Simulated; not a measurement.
# interstitial C in Sc: molecular dynamics, part 2 of 3

Aim: see whether the interstitial stays in its void or moves on. The start is relaxed first. Runs: 120 steps of 1.5 fs under a Langevin thermostat at 2400 K; 160 steps of 1 fs under a Langevin thermostat at 1680 K. The host cell (hcp) has 12 atoms; the extra atom is the last.

DFT PBE+D3(BJ), plane waves, PAW, scalar-relativistic, no spin polarisation. Earlier steps stand in the parts before.

**5. What the atoms did**

One step in 9; energies are changes from step 0; msd is the mean square displacement from the start, the centre of mass held:

```tsv
time (fs)	T (K)	potential energy change (meV/atom)	msd Sc (Å²)	msd C (Å²)
0.0	2215	0.0	0.000	0.000
13.5	3568	11.2	0.004	0.004
27.0	1727	20.1	0.007	0.006
40.5	1817	56.5	0.011	0.051
54.0	2243	54.1	0.015	0.028
67.5	2643	65.0	0.023	0.004
81.0	1474	65.8	0.029	0.006
94.5	2024	54.7	0.021	0.050
108.0	3455	65.2	0.026	0.015
121.5	2322	60.3	0.027	0.028
135.0	2789	66.1	0.035	0.008
148.5	3285	82.3	0.040	0.007
162.0	3325	71.2	0.035	0.005
175.5	2654	71.7	0.035	0.016
180.0	1393	73.4	0.032	0.022
```

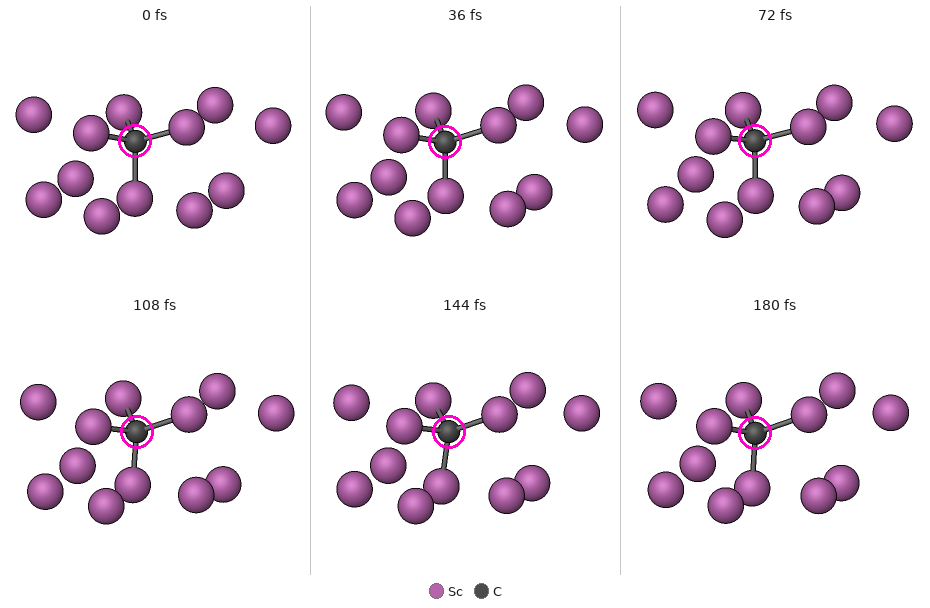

Six frames of the run, seen slightly off an axis. Each atom of the cell is drawn once, at one copy chosen for all pictures, so bonds across the cell's faces may be missing. Atoms are followed across the cell's faces. Sticks are the contacts of the first frame, kept unless stretched by 40 %.

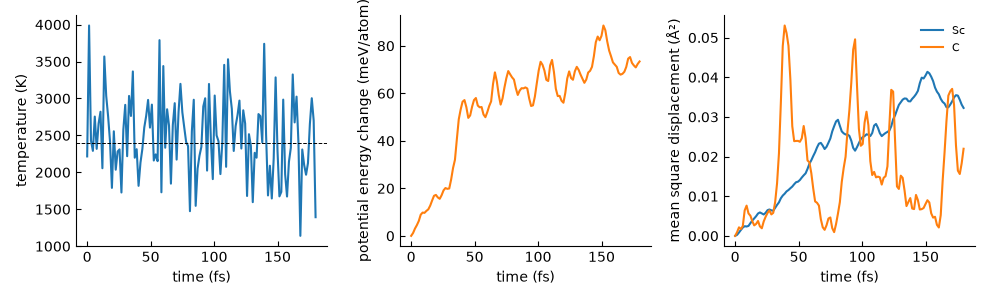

Traces against time; each panel has its own scale. The dashed line is the set temperature.

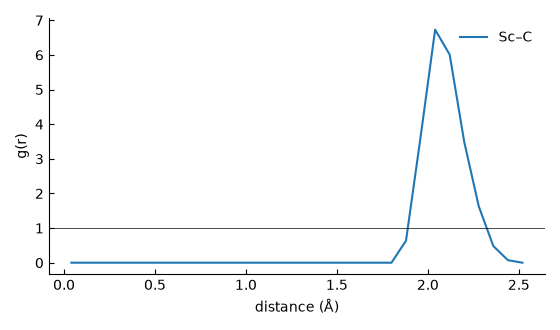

Pair distribution functions over the second half of the run, in bins of 0.08 Å, lightly smoothed, out to 2.6 Å.

First peaks of g(r) (not always the tallest), and, where a minimum follows, the mean number of second-named atoms round a first-named one up to the next minimum:

```tsv
pair	peak (Å)	height	minimum (Å)	neighbours
Sc–C	2.04	6.7	-	-
```

**6. Snapshots as a file**

Extended XYZ, with forces in eV/Å:

```xyz
13
Lattice="6.620 0.000 0.000 -4.965 8.600 0.000 0.000 0.000 5.276" Properties=species:S:1:pos:R:3:forces:R:3 pbc="T T T" time_fs=22.5 T=2036 dE=0.2026
Sc   -0.085   -0.021   -0.050   -0.105   -0.037    0.073
Sc    0.014    1.980    2.833    0.047   -0.191   -0.405
Sc   -1.723    3.002    0.102    0.202   -0.306    0.005
Sc   -1.710    4.700    2.704    0.428    0.593    0.063
Sc   -3.466    5.738   -0.009    0.136   -0.257    0.052
Sc   -3.371    7.579    2.645    0.240    0.449   -0.236
Sc    3.224   -0.021   -0.107    0.158    0.121   -0.157
Sc    3.439    2.089    2.760   -0.636   -0.447   -0.070
Sc    1.543    2.857   -0.042    0.262    0.355    0.593
Sc    1.676    4.753    2.669   -0.351   -0.054   -0.171
Sc   -0.041    5.709    0.005   -0.058   -0.059   -0.179
Sc    0.078    7.585    2.577   -0.197    0.103    0.274
C     3.320    0.117    2.017   -0.127   -0.270    0.158
13
Lattice="6.620 0.000 0.000 -4.965 8.600 0.000 0.000 0.000 5.276" Properties=species:S:1:pos:R:3:forces:R:3 pbc="T T T" time_fs=45.0 T=2607 dE=0.6455
Sc   -0.085   -0.060   -0.132   -0.047    0.098    0.441
Sc    0.021    1.922    2.860   -0.022    0.150   -0.580
Sc   -1.691    3.055    0.149    0.187   -0.484   -0.033
Sc   -1.702    4.699    2.791    0.282    0.554   -0.193
Sc   -3.506    5.749    0.038    0.377   -0.343   -0.102
Sc   -3.305    7.555    2.659    0.089    0.672   -0.298
Sc    3.205    0.013   -0.033    0.066    0.084   -1.659
Sc    3.409    2.131    2.765   -0.392   -1.247   -0.354
Sc    1.618    2.830   -0.085   -0.111    0.606    0.720
Sc    1.642    4.830    2.634   -0.267   -0.507   -0.079
Sc   -0.044    5.730   -0.084   -0.157   -0.090    0.164
Sc    0.033    7.587    2.522    1.577   -0.836    0.873
C     3.438    0.024    1.951   -1.582    1.343    1.099
13
Lattice="6.620 0.000 0.000 -4.965 8.600 0.000 0.000 0.000 5.276" Properties=species:S:1:pos:R:3:forces:R:3 pbc="T T T" time_fs=67.5 T=2643 dE=0.8455
Sc   -0.081    0.057   -0.210   -0.101   -0.511    0.790
Sc    0.023    1.862    2.840    0.052    0.612   -0.635
Sc   -1.745    2.987    0.199    0.621   -0.144   -0.358
Sc   -1.790    4.719    2.807    0.691    0.444   -0.142
Sc   -3.554    5.666    0.104    0.721    0.178   -0.185
Sc   -3.329    7.540    2.693   -0.149    0.619   -0.285
Sc    3.210    0.024   -0.044    0.143   -0.009   -0.862
Sc    3.422    2.123    2.730   -0.581   -0.984    0.093
Sc    1.657    2.846   -0.066   -0.375    0.516    0.550
Sc    1.678    4.832    2.691   -0.566   -0.528   -0.296
Sc    0.042    5.779   -0.172   -0.620   -0.250    0.467
Sc   -0.023    7.642    2.464    2.182   -1.166    0.730
C     3.358    0.066    2.031   -2.017    1.224    0.133
13
Lattice="6.620 0.000 0.000 -4.965 8.600 0.000 0.000 0.000 5.276" Properties=species:S:1:pos:R:3:forces:R:3 pbc="T T T" time_fs=90.0 T=2345 dE=0.8122
Sc   -0.154    0.070   -0.173    0.105   -0.464    0.678
Sc   -0.019    1.864    2.865   -0.024    0.615   -0.577
Sc   -1.757    3.028    0.202    0.653   -0.322   -0.434
Sc   -1.794    4.790    2.728    0.350    0.052    0.063
Sc   -3.602    5.654    0.052    0.720    0.205    0.027
Sc   -3.342    7.550    2.740   -1.627   -0.273    0.104
Sc    3.246   -0.055   -0.050   -0.105    0.222   -1.624
Sc    3.328    2.094    2.739   -0.151   -0.892   -0.072
Sc    1.687    2.808   -0.022   -0.668    0.525    0.407
Sc    1.584    4.795    2.686   -0.306   -0.383   -0.395
Sc   -0.025    5.821   -0.201   -0.428   -0.404    0.471
Sc   -0.104    7.668    2.434    1.173   -0.351    0.429
C     3.101    0.023    1.944    0.308    1.470    0.923
13
Lattice="6.620 0.000 0.000 -4.965 8.600 0.000 0.000 0.000 5.276" Properties=species:S:1:pos:R:3:forces:R:3 pbc="T T T" time_fs=112.5 T=3095 dE=0.8970
Sc   -0.105    0.080   -0.034   -0.090   -0.368    0.081
Sc   -0.022    2.012    2.883   -0.055   -0.025   -0.506
Sc   -1.788    2.960    0.237    0.663    0.035   -0.253
Sc   -1.804    4.866    2.722    0.236   -0.269    0.162
Sc   -3.672    5.700    0.001    0.884    0.009    0.202
Sc   -3.345    7.542    2.708   -0.898    0.563   -0.201
Sc    3.196   -0.124   -0.034    0.020    0.197   -1.880
Sc    3.380    2.127    2.864   -0.332   -1.016   -0.692
Sc    1.696    2.823   -0.136   -0.699    0.502    1.188
Sc    1.523    4.787    2.688   -0.012   -0.191   -0.440
Sc   -0.047    5.793   -0.055   -0.531   -0.498   -0.099
Sc   -0.104    7.618    2.463    1.408   -0.117    0.897
C     3.210    0.087    1.934   -0.591    1.178    1.540
13
Lattice="6.620 0.000 0.000 -4.965 8.600 0.000 0.000 0.000 5.276" Properties=species:S:1:pos:R:3:forces:R:3 pbc="T T T" time_fs=135.0 T=2789 dE=0.8596
Sc   -0.152    0.105   -0.025   -0.123   -0.480    0.090
Sc    0.019    2.013    2.921   -0.212   -0.240   -0.634
Sc   -1.710    3.039    0.230    0.330   -0.107   -0.223
Sc   -1.857    4.926    2.716    0.444   -0.503    0.229
Sc   -3.765    5.691    0.020    1.128    0.009    0.051
Sc   -3.311    7.528    2.687   -1.351    0.602   -0.153
Sc    3.148   -0.135   -0.072    0.199    0.212   -0.425
Sc    3.396    2.148    2.853   -0.224   -0.903   -0.513
Sc    1.675    2.775   -0.103   -0.386    0.594    1.150
Sc    1.504    4.652    2.651   -0.130    0.450   -0.195
Sc   -0.069    5.771   -0.021   -0.682   -0.288   -0.263
Sc   -0.092    7.622    2.498    1.155   -0.063    0.680
C     3.207    0.144    2.004   -0.149    0.719    0.208
13
Lattice="6.620 0.000 0.000 -4.965 8.600 0.000 0.000 0.000 5.276" Properties=species:S:1:pos:R:3:forces:R:3 pbc="T T T" time_fs=157.5 T=1673 dE=0.9829
Sc   -0.161    0.112    0.010    0.096   -0.507   -0.060
Sc    0.040    1.994    2.939   -0.316   -0.190   -0.653
Sc   -1.700    3.030    0.220    0.341   -0.028   -0.234
Sc   -1.804    4.907    2.721    0.299   -0.252    0.170
Sc   -3.775    5.647   -0.012    1.388    0.173    0.236
Sc   -3.267    7.570    2.715   -1.380    0.371   -0.263
Sc    3.179   -0.170   -0.063    0.158    0.320   -0.444
Sc    3.391    2.185    2.822   -0.120   -1.229   -0.405
Sc    1.674    2.758   -0.091   -0.323    0.553    1.081
Sc    1.510    4.643    2.661   -0.046    0.469   -0.303
Sc   -0.005    5.763   -0.033   -0.952   -0.286   -0.256
Sc   -0.023    7.644    2.463    1.377   -0.447    1.023
C     3.284    0.120    2.014   -0.521    1.054    0.107
13
Lattice="6.620 0.000 0.000 -4.965 8.600 0.000 0.000 0.000 5.276" Properties=species:S:1:pos:R:3:forces:R:3 pbc="T T T" time_fs=180.0 T=1393 dE=0.9544
Sc   -0.115    0.082   -0.020   -0.006   -0.348    0.052
Sc   -0.002    1.985    2.925   -0.399   -0.205   -0.568
Sc   -1.776    3.055    0.208    0.531   -0.227   -0.213
Sc   -1.833    4.839    2.767    0.299    0.048    0.111
Sc   -3.754    5.644    0.055    1.201    0.177   -0.019
Sc   -3.254    7.603    2.707   -1.360    0.073   -0.403
Sc    3.216   -0.117   -0.151    0.140    0.248    0.022
Sc    3.337    2.124    2.813   -0.064   -1.018   -0.543
Sc    1.635    2.742   -0.076   -0.319    0.635    0.930
Sc    1.482    4.598    2.664    0.032    0.660   -0.163
Sc   -0.008    5.801   -0.035   -0.976   -0.490   -0.173
Sc   -0.012    7.670    2.490    2.034   -1.012    1.024
C     3.338    0.051    1.942   -1.113    1.460   -0.056
```

On run 1: Against a set 2400 K the second half averages 2442 K with a spread of 548 K (in equilibrium 13 atoms would scatter by about 543 K, over a far longer run). A friction of 1 per fs wipes out velocities within 1 fs: the temperature is held, but the motion is overdamped and says nothing of rates. The farthest move is 0.32 Å, against a mean nearest distance of 3.1 Å at the start: no atom has changed site so far. The interstitial C13 strays up to 0.24 Å from where this run began and ends 0.15 Å from it (the host's drift taken out), so it has kept its site.

**7. Run 2**

160 steps of 1 fs under a Langevin thermostat at 1680 K, starting from the last frame of an earlier run, with new velocities.

input.yaml

```yaml
accuracy: low
crystal:
  lattice:
    - [6.62, 0.0, 0.0]
    - [-4.965, 8.599632, 0.0]
    - [0.0, 0.0, 5.27614]
  atoms:
    - { symbol: Sc, position: [-0.0101918, 0.00957666, -0.00376677] }
    - { symbol: Sc, position: [0.17285197, 0.23084661, 0.55435708] }
    - { symbol: Sc, position: [-0.00175689, 0.35526258, 0.03951871] }
    - { symbol: Sc, position: [0.14502839, 0.56265957, 0.52443168] }
    - { symbol: Sc, position: [-0.07480895, 0.65626451, 0.01046566] }
    - { symbol: Sc, position: [0.1715417, 0.88411754, 0.51312603] }
    - { symbol: Sc, position: [0.4756925, -0.01358391, -0.02856052] }
    - { symbol: Sc, position: [0.68930092, 0.24701113, 0.53310575] }
    - { symbol: Sc, position: [0.48609057, 0.31880695, -0.01443019] }
    - { symbol: Sc, position: [0.62477925, 0.53462656, 0.50487877] }
    - { symbol: Sc, position: [0.50469007, 0.67450951, -0.0065314] }
    - { symbol: Sc, position: [0.66717745, 0.89193117, 0.47188786] }
    - { symbol: C, position: [0.50865832, 0.00588149, 0.36816592] }
basis:
  ecutwfc: 420.0
kpoints:
  mp_grid: { grid: [2, 1, 2] }
hamiltonian:
  xc: pbe
  dispersion: d3bj
scf:
  occupations: { method: fermi_dirac, width: 0.15 }
  lower_state_search: "off"
md:
  timestep: 1
  n_steps: 160
  ensemble: nvt_langevin
  temperature: 1680.0
  initial_velocities: maxwell_boltzmann
  seed: 727306
  friction: 0.02
```

Run with:

```sh
> dft run input.yaml --threads 1 --pin off --max-ram 3072MiB --backend cpu --events-out ev --progress --plain --runs-dir out
```

Output (excerpt; [...] marks lines left out):

```text
Warning: md: disabling space-group detection — thermal motion breaks the input geometry's symmetry, so no spatial operation reduces the k-mesh or symmetrises the density; time reversal is kept, so that k and −k are solved as one point where they differ and the mesh holds both, and exact [...]
Warning: RAYON_NUM_THREADS=1 ignored (pool sized by the plan → 1); use --threads N
band count auto-derived: 85 (N_el = 136.0; filled up to band 68; 82 by the electrons, moments and atoms)
[...]
Pseudopotentials: kind: paw
Pseudopotential: Sc, paw, valence charge 11, recommended cutoff 420 eV (normal), Sc.paw
[...]
md step    15: t =    15.00 fs  T =  1136.4 K  F+E_penalty+E_count = -25884.24997746 eV  E_kin = 1.909637 eV  (5 SCF iters)
[...]
md step    30: t =    30.00 fs  T =  1663.3 K  F+E_penalty+E_count = -25884.04267578 eV  E_kin = 2.794995 eV  (7 SCF iters)
[...]
md step    45: t =    45.00 fs  T =  1359.9 K  F+E_penalty+E_count = -25883.37985268 eV  E_kin = 2.285098 eV  (6 SCF iters)
[...]
md step    58: t =    58.00 fs  T =  1624.7 K  F+E_penalty+E_count = -25883.16779151 eV  E_kin = 2.730192 eV  (6 SCF iters)
md step    59: t =    59.00 fs  T =  1712.6 K  F+E_penalty+E_count = -25883.15120449 eV  E_kin = 2.877819 eV  (6 SCF iters)
```

**8. The log goes on: dynamics from the last frame of the run before**

Output, continued (excerpt; [...] marks lines left out):

```text
md step    60: t =    60.00 fs  T =  1675.4 K  F+E_penalty+E_count = -25883.13354150 eV  E_kin = 2.815228 eV  (7 SCF iters)
[...]
md step    77: t =    77.00 fs  T =  2372.3 K  F+E_penalty+E_count = -25883.67663530 eV  E_kin = 3.986344 eV  (5 SCF iters)
[...]
md step    94: t =    94.00 fs  T =  1883.5 K  F+E_penalty+E_count = -25883.56427164 eV  E_kin = 3.164942 eV  (5 SCF iters)
[...]
  atom   3  Sc     1.67424321     0.56860989     1.26828822
  atom   4  Sc     0.58285989     0.34620655    -0.08423936
  atom   5  Sc     0.08931915     0.07502782    -0.58726125
  atom   6  Sc     0.80228177     1.11606501     0.40954202
  atom   7  Sc    -0.89831952    -1.10601994     1.02997971
  atom   8  Sc    -0.26013773    -1.05034109    -1.65127954
[...]
--- Band table (eV) ---
[...]
--- MD trajectory: 160 steps, t = 0.0 → 160.0 fs ---
  final state: T = 1450.2 K   F+E_penalty+E_count = -25883.34673577 eV   E_kin = 2.436846 eV
```

Run time: 13 min. Hardware: 1 thread of Arm Neoverse V1, shared host; peak memory 0.58 GiB.

**9. The trajectory**

One step in 12; energies are changes from step 0; msd is the mean square displacement from the start, the centre of mass held:

```tsv
time (fs)	T (K)	potential energy change (meV/atom)	msd C (Å²)	msd Sc (Å²)
0.0	1551	0.0	0.000	0.000
12.0	1174	36.5	0.105	0.008
24.0	1414	55.6	0.099	0.029
36.0	1537	75.1	0.048	0.063
48.0	1403	115.2	0.129	0.085
60.0	1675	129.0	0.165	0.110
72.0	1770	107.1	0.136	0.128
84.0	2187	72.6	0.091	0.153
96.0	1813	101.2	0.050	0.184
108.0	1439	97.9	0.181	0.224
120.0	1654	115.8	0.519	0.265
132.0	1655	111.1	0.831	0.291
144.0	1817	82.4	1.246	0.308
156.0	1537	94.1	2.180	0.319
160.0	1450	112.6	2.557	0.322
```

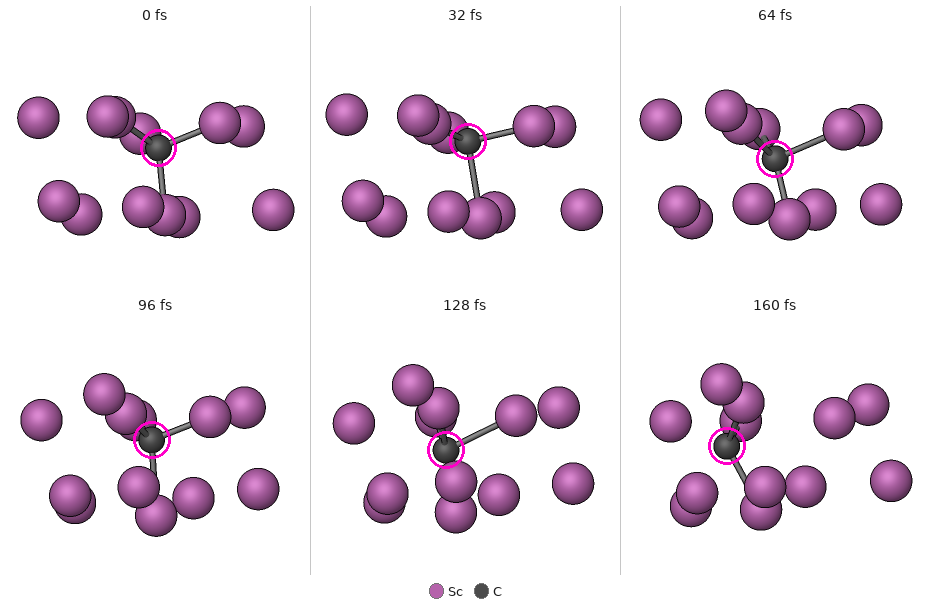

The system at six times, viewed from a free direction. Each atom of the cell is drawn once, at one copy chosen for all pictures, so bonds across the cell's faces may be missing. Atoms are followed across the cell's faces. Sticks are the contacts of the first frame, kept unless stretched by 40 %.

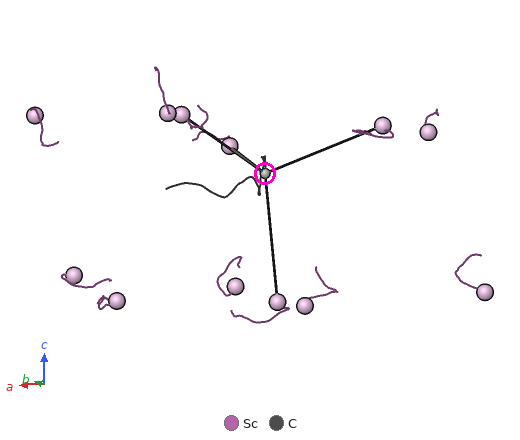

The track of every atom over the whole run, drawn from its starting place (pale balls).

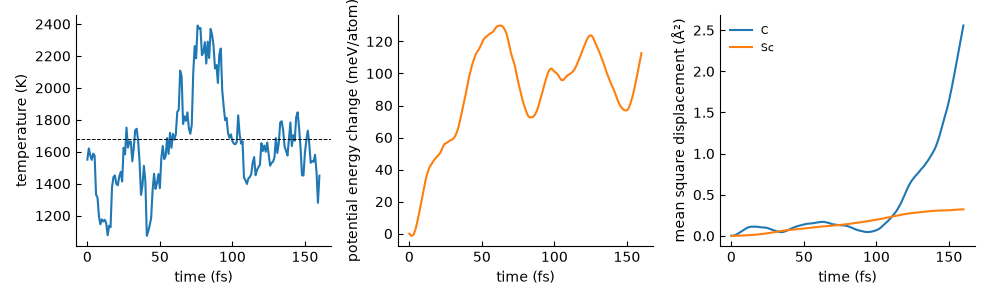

Time series of the run, each on its own scale. The dashed line is the set temperature.

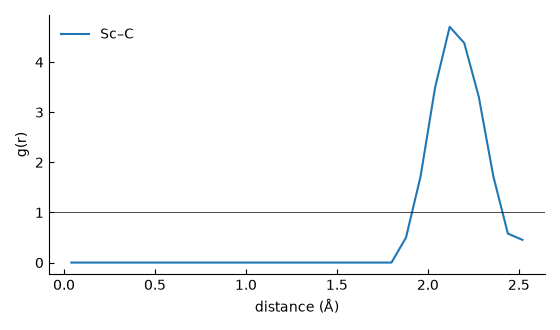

Pair distribution functions over the second half of the run, in bins of 0.08 Å, lightly smoothed, out to 2.6 Å.

First peaks of g(r) (not always the tallest), and, where a minimum follows, the mean number of second-named atoms round a first-named one up to the next minimum:

```tsv
pair	peak (Å)	height	minimum (Å)	neighbours
Sc–C	2.12	4.7	-	-
```

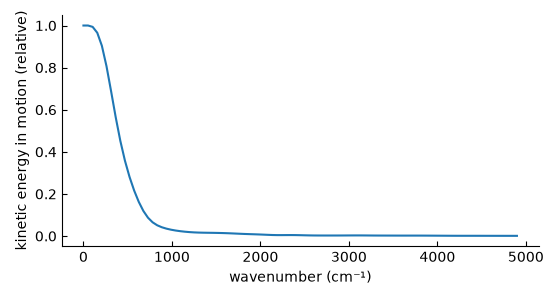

Power spectrum of the mass-weighted velocities; a run of 160 fs resolves no finer than about 420 cm⁻¹.

(Continued in part 3 of 3.)
